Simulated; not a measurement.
System: the radon ion Rn²⁺, configuration [Xe] 4f14 5d10 6s2 6p4 (high spin). Computed with the in-house radial solver: scalar-relativistic Kohn-Sham, SCAN, spin-polarised, spherical densities, finite nucleus.

```
Z 86
configuration [Hg] 6p4
relativity scalar-relativistic
functional scan,scan
spin polarised
nucleus finite rms 5.6915 fm
c 137.035999084
```

The run was one of a batch (task.json lists them), launched with:
```bash
python run_ks.py task.json out
```

Wanted: the reduced density gradient s and the kinetic indicator α = (τ − τW)/τunif, the ingredients of GGAs and meta-GGAs.

s starts near 1.23 at the inner end, has maxima between the shells at r = 0.013 bohr (0.74), 0.060 bohr (0.47), 0.17 bohr (0.46), 0.49 bohr (0.56) and 1.4 bohr (0.69), and grows in the tail, to 3.1 at 3.7 bohr. α peaks at r = 0.021 bohr (1.4), 0.082 bohr (1.4), 0.23 bohr (1.5), 0.57 bohr (1.4) and 1.4 bohr (1.3), where shells overlap, and is small where one s orbital dominates. In the tail α rises again, to 1.5 at the end, as it does where the highest occupied level has l > 0.

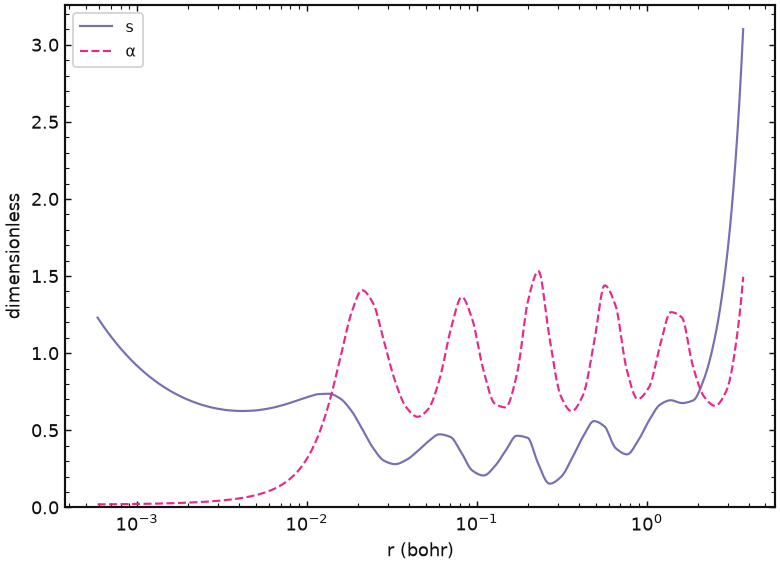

Cost: the run behind this took 0.44 s on one thread (processor not recorded).
